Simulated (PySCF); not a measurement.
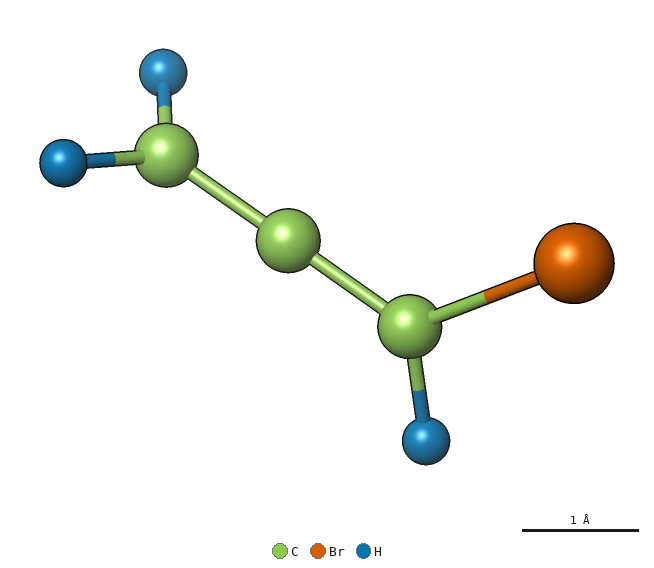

Every bond is drawn as one stick, whatever its order.

The computed structure is the end point of a PBE0-D3(BJ)/def2-SVP optimisation. No frequency run is at hand to confirm it as a minimum.

What is the molecular formula?

Answer. C3H3Br, 7 atoms: 3 carbon, 3 hydrogen and 1 bromine.

Name some functional groups or characteristic bonds that it holds.

Answer. Among them: C–Br bond.

Write the SMILES.

Answer. C=C=CBr

Which point group does it belong to?

Answer. Cs.

The parts below concern this one geometry. Atoms keep their numbers from picture to picture.

## Geometry

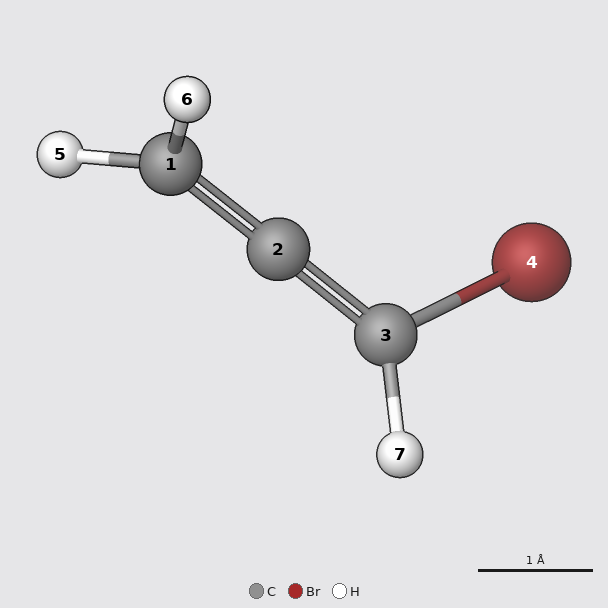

Atoms carry their numbers in the input. No frequency run is at hand to confirm it as a minimum.

Describe the coordination of atom 3.

Answer. C3 has 3 neighbours (C2 at 1.30, Br4 at 1.89, H7 at 1.09 Å); the arrangement is trigonal planar.

Describe the coordination of atom 1.

Answer. C1 has 3 neighbours (C2 at 1.31, H5 at 1.10, H6 at 1.10 Å); the arrangement is trigonal planar.

What is the geometry at C2?

Answer. C2 has 2 neighbours (C1 at 1.31, C3 at 1.30 Å); the arrangement is linear.

## Levels of theory compared

No frequency run is at hand to confirm it as a minimum. Program: PySCF 2.14.0.

Tabulate HOMO–LUMO gap (eV), dipole (D), HOMO energy (eV) at these levels: BHandHLYP/aug-pcX-1 (pcseg-1 on H) (def2-SVPD on Br); PBE0/def2-SVPD; PBE0/def2-SVPD in chloroform (IEF-PCM); PBE0/def2-SVPD in dichloromethane (IEF-PCM); PBE0/pcSseg-1 in chloroform (IEF-PCM); PBE0/pcSseg-1 in dichloromethane (IEF-PCM).

```tsv
level	HOMO–LUMO gap (eV)	dipole (D)	HOMO energy (eV)
BHandHLYP/aug-pcX-1 (pcseg-1 on H) (def2-SVPD on Br)	8.12	1.75	−8.32
PBE0/def2-SVPD	6.14	1.70	−7.30
PBE0/def2-SVPD in chloroform (IEF-PCM)	6.20	2.15	−7.31
PBE0/def2-SVPD in dichloromethane (IEF-PCM)	6.21	2.23	−7.31
PBE0/pcSseg-1 in chloroform (IEF-PCM)	6.30	2.04	−7.29
PBE0/pcSseg-1 in dichloromethane (IEF-PCM)	6.32	2.12	−7.30
```

## Quadrupole coupling

No frequency run is at hand to confirm it as a minimum. Electric field gradients from the ground-state density, PBE0/pcSseg-1 in chloroform (IEF-PCM) (PySCF 2.14.0), non-relativistic apart from any core potentials.

Give the largest field-gradient component, the quadrupole coupling constant and the asymmetry for 79Br at Br4 (Q = 313 mb), 2H at H5 (Q = 2.86 mb), 2H at H7 (Q = 2.86 mb).

```csv
atom,V_zz (a.u.),e²qQ/h (MHz),η
Br4,7.975,586.5,0.06
H5,0.300,0.202,0.05
H7,0.300,0.202,0.10
```

## Polarisability

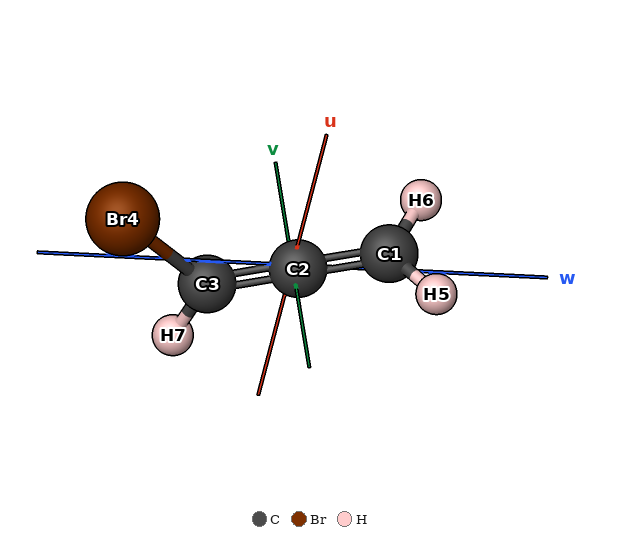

The lines u, v and w are the principal axes of the static dipole polarisability. No frequency run is at hand to confirm it as a minimum. Computed with PBE0/def2-SVPD (PySCF 2.14.0).

Along which axis is the molecule most polarisable, and along which least?

Answer. Most along w (close to the long direction C1···Br4), least along v.

Give the three principal values.

Answer. u 48.2, v 42.8, w 97.8 bohr³; mean 62.9, anisotropy 52.5 bohr³.

## Charges

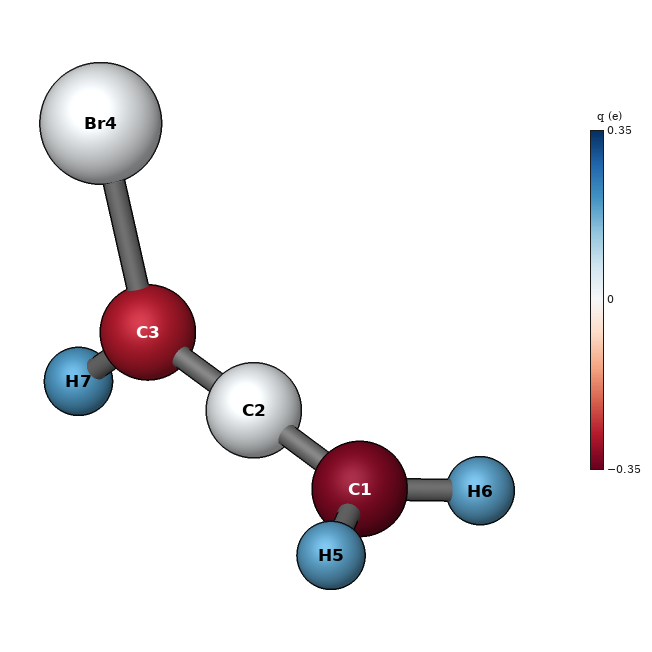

Atoms are coloured by their IAO charges. No frequency run is at hand to confirm it as a minimum. Properties computed with PBE0/pcSseg-1 in chloroform (IEF-PCM) (PySCF 2.14.0).

Which atom carries the highest charge (most positive or least negative)?

Answer. H7 (0.20 e).

And the lowest?

Answer. C1 (−0.32 e).

Give the IAO charges atom by atom.

| atom | value (e) |
| --- | --- |
| C1 | −0.32 |
| C2 | 0.02 |
| C3 | −0.28 |
| Br4 | 0.01 |
| H5 | 0.19 |
| H6 | 0.19 |
| H7 | 0.20 |

Run times: 7 timed runs behind this (inputs of 7 atoms) needed 11 to 24 s of wall time each (median 13 s), on one thread (processor not recorded). Among them: PBE0/pcSseg-1 NMR shielding (2 runs), 12 to 13 s each; TDDFT PBE0/def2-SVPD (3 runs), 13 to 18 s each; PBE0-D3(BJ)/def2-SVP geometry optimisation, 24 s. This isn't a like-for-like benchmark.
